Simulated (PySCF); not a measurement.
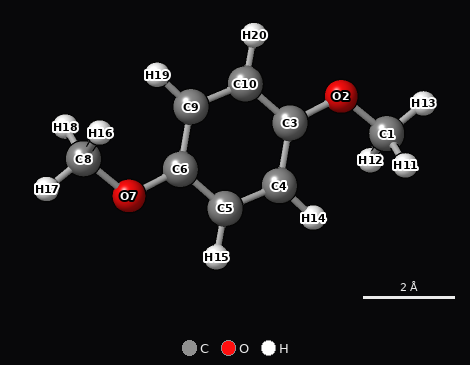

Figure 1. The structure (ball-and-stick view, seen at a tilt; atoms are numbered from 1 in the order of the input). Bond lengths as drawn: C–C 1.39 to 1.40 Å, C–H 1.09 to 1.11 Å and C–O 1.35 to 1.40 Å.

## NMR shielding calculation, with input and output: C8H10O2

The run: NMR shielding calculation of C8H10O2. Method and program: GIAO PBE0/pcSseg-1 NMR shielding, non-relativistic, IEF-PCM chloroform (PySCF 2.14.0).

The geometry comes from this level: PBE0-D3(BJ)/def2-SVP. Figures and captions count atoms from 1; the log counts them from 0 in places.

### What the program printed
```
coarse grid: 17064 points
cycle   1  E = -460.5506745800  dE =  1.703e+00  |g| = 6.530e-01  |ddm| = 4.251e+00
cycle   2  E = -460.5074536536  dE =  4.322e-02  |g| = 8.428e-01  |ddm| = 1.313e+00
cycle   3  E = -460.6291525199  dE = -1.217e-01  |g| = 1.129e-01  |ddm| = 7.694e-01
cycle   4  E = -460.6314469535  dE = -2.294e-03  |g| = 3.628e-02  |ddm| = 1.072e-01
cycle   5  E = -460.6317430746  dE = -2.961e-04  |g| = 8.670e-03  |ddm| = 3.682e-02
cycle   6  E = -460.6317584956  dE = -1.542e-05  |g| = 2.965e-03  |ddm| = 9.880e-03
cycle   7  E = -460.6317605421  dE = -2.047e-06  |g| = 2.519e-04  |ddm| = 2.846e-03
final grid: 165800 points
cycle   8  E = -460.7123240495  dE = -5.234e-05  |g| = 1.432e-02  |ddm| = 6.087e-02
cycle   9  E = -460.7122825977  dE =  4.145e-05  |g| = 2.114e-02  |ddm| = 2.420e-02
cycle  10  E = -460.7123628446  dE = -8.025e-05  |g| = 1.788e-03  |ddm| = 1.573e-02
cycle  11  E = -460.7123635543  dE = -7.097e-07  |g| = 1.748e-04  |ddm| = 1.777e-03
cycle  12  E = -460.7123635602  dE = -5.891e-09  |g| = 7.427e-05  |ddm| = 2.654e-04
cycle  13  E = -460.7123635615  dE = -1.230e-09  |g| = 2.556e-05  |ddm| = 7.783e-05
cycle  14  E = -460.7123635616  dE = -1.462e-10  |g| = 3.771e-06  |ddm| = 2.348e-05
```

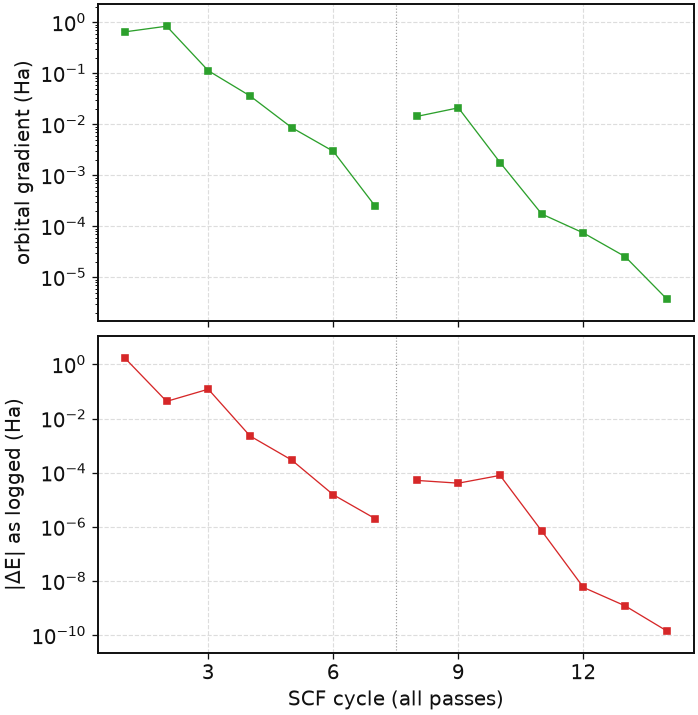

Figure 2. Convergence of the self-consistent field: orbital gradient and size of the energy change against the SCF cycle. The dotted line marks the change from a coarse to the final integration grid. The first 7 cycles use a coarse grid, the final grid takes over at cycle 8, and the field converges after 14 cycles in all.

```
converged SCF energy = -460.7123635616

GIAO shielding tensors (ppm)
atom      isotropic    diamagn.    paramagn.     s11        s22        s33       span
  0 C      130.334     243.740    -113.406    102.703    111.075    177.224     74.521
  1 O      243.469     396.867    -153.398    145.662    288.256    296.490    150.828
  2 C       26.567     259.034    -232.467    -52.849     16.915    115.634    168.483
  3 C       70.569     259.253    -188.684    -17.962     50.171    179.498    197.459
  4 C       62.342     254.190    -191.848    -25.437     50.341    162.121    187.559
  5 C       26.579     258.976    -232.396    -52.857     16.961    115.634    168.492
  6 O      243.604     397.320    -153.716    145.734    288.501    296.576    150.842
  7 C      130.436     243.539    -113.103    102.800    111.156    177.350     74.550
  8 C       70.579     259.239    -188.660    -17.949     50.175    179.511    197.460
  9 C       62.351     254.128    -191.777    -25.418     50.337    162.134    187.553
 10 H       27.664      28.563      -0.900     24.173     25.282     33.536      9.363
 11 H       27.709      27.918      -0.209     24.251     25.331     33.545      9.295
 12 H       27.172      25.993       1.179     22.665     25.670     33.180     10.515
 13 H       24.419      33.241      -8.822     19.853     24.503     28.902      9.049
 14 H       24.170      32.055      -7.885     20.003     24.601     27.906      7.904
 15 H       27.723      28.536      -0.813     24.282     25.303     33.585      9.303
 16 H       27.177      26.041       1.136     22.669     25.672     33.190     10.521
 17 H       27.673      27.779      -0.107     24.161     25.327     33.530      9.369
 18 H       24.420      33.032      -8.612     19.854     24.506     28.899      9.045
 19 H       24.170      31.820      -7.651     20.002     24.602     27.905      7.903
```

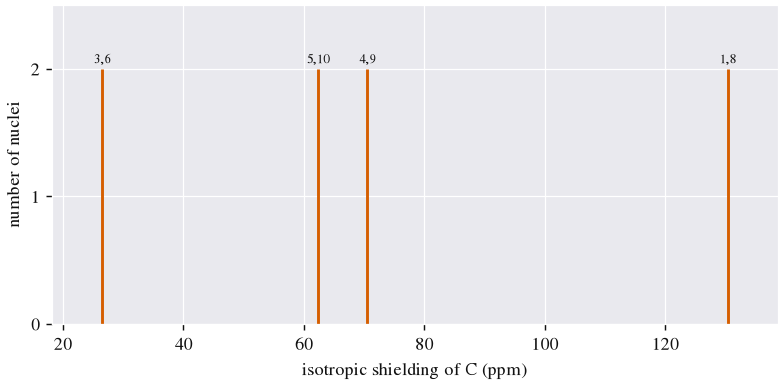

Figure 3. Isotropic shieldings of the carbon nuclei in this fixed geometry, labelled by atom number; shielding grows to the right, so chemical shift grows to the left. The least shielded is C3 (26.6 ppm), the most shielded C8 (130.4 ppm).

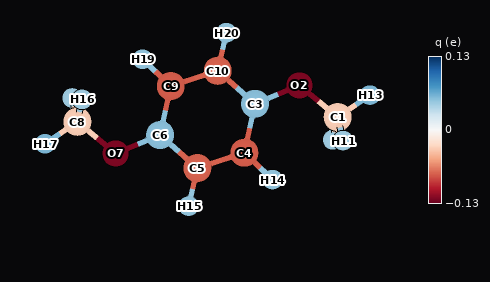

Figure 4. Hirshfeld charges, as the colour of each atom (ball-and-stick view, seen at a tilt; atoms are numbered from 1 in the order of the input). By element: C −0.08 to +0.05, O −0.12 and H +0.05 to +0.06 e.

This output came from the following input.

### The input
```
{"job": {"xc": "PBE0", "basis": "pcSseg-1", "solvent": "chloroform", "kind": "nmr", "pop": true}, "charge": 0, "multiplicity": 1}
C     -3.669031    -0.025656    -0.314328
O     -2.683649     0.686679     0.373428
C     -1.401732     0.259006     0.292568
C     -0.979357    -0.846672    -0.456259
C      0.364820    -1.205780    -0.473324
C      1.313561    -0.478440     0.249447
O      2.594860    -0.908435     0.171322
C      3.580869    -0.197175     0.858661
C      0.891392     0.627991     0.997277
C     -0.452841     0.986922     1.014586
H     -3.498869    -0.019609    -1.406868
H     -3.734539    -1.075352     0.025232
H     -4.624826     0.471824    -0.104577
H     -1.690317    -1.438418    -1.033608
H      0.704918    -2.065276    -1.054185
H      3.654401     0.849017     0.511221
H      4.534749    -0.702028     0.658512
H      3.405683    -0.192728     1.949917
H      1.602519     1.220060     1.574116
H     -0.792951     1.846347     1.595531
```

The first line tells a small driver script what to run in PySCF; the rest is the geometry in Å.

Run as:
```bash
OMP_NUM_THREADS=1 python <driver script> task.json out
```

### Summary

```csv
quantity,value
outcome,converged
total energy,−460.712364 hartree
HOMO,−5.90 eV
LUMO,−0.33 eV
dipole moment,0.00 D
"isotropic shielding, C",26.6 to 130.4 ppm
"isotropic shielding, O",243.5 to 243.6 ppm
"isotropic shielding, H",24.2 to 27.7 ppm
hardware,"1 CPU thread, shared host"
wall time,42 s
peak memory,1.3 GiB
```

Hardware: one thread of Arm Neoverse V1. The machine was shared with other jobs.
